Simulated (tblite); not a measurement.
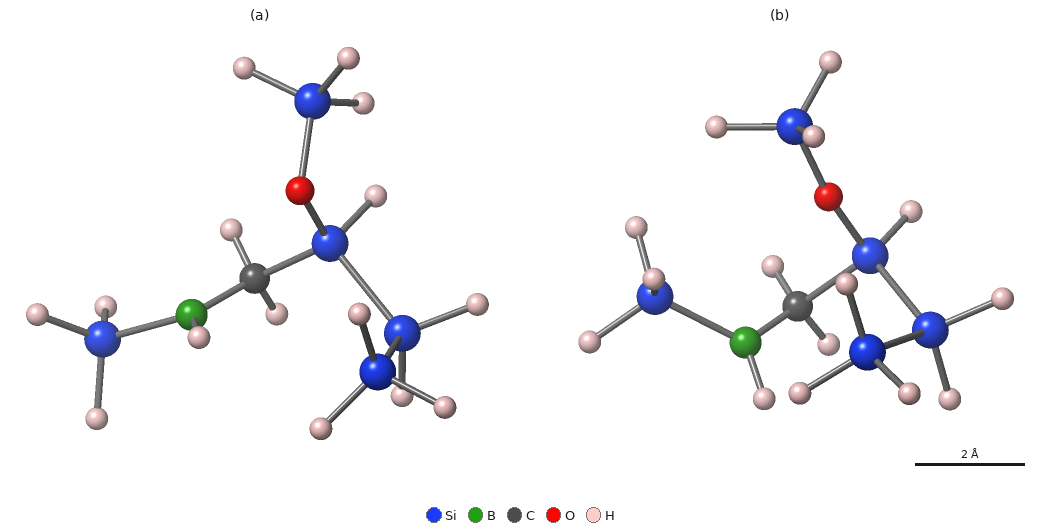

The structure of CH$_{15}$BOSi$_{5}$ before (left) and after (right) a relaxation, at one scale.

The picture is a ball-and-stick view, seen at a tilt.

The calculation used GFN2-xTB geometry optimisation, gas phase (tblite 0.8.0). 

> What changed between the two?

The atom that moves furthest after the best rigid fit is an H atom (2.54 Å). Largest moves by element: H 2.54 Å, Si 1.39 Å, O 1.17 Å, C 1.02 Å, B 1.00 Å. Some distances before and after: Si–Si 2.748 → 3.231 Å, Si–Si 2.207 → 2.323 Å, O–Si 1.727 → 1.619 Å, Si–Si 2.226 → 2.309 Å. Among the angles between lasting bonds that change: Si–O–Si 106.9° → 168.8°, Si–Si–H 106.0° → 120.7°, O–Si–Si 112.7° → 103.9°. Among other motions, groups turn about B–C by about 75°. Over 206 geometry steps the energy falls by 1.680 eV.

The GFN2-xTB geometry optimisation behind this (23 atoms in its input) needed 3 s on one thread of Arm Neoverse V1, with a peak memory of 0.19 GiB. The host was shared, so the time is rough.
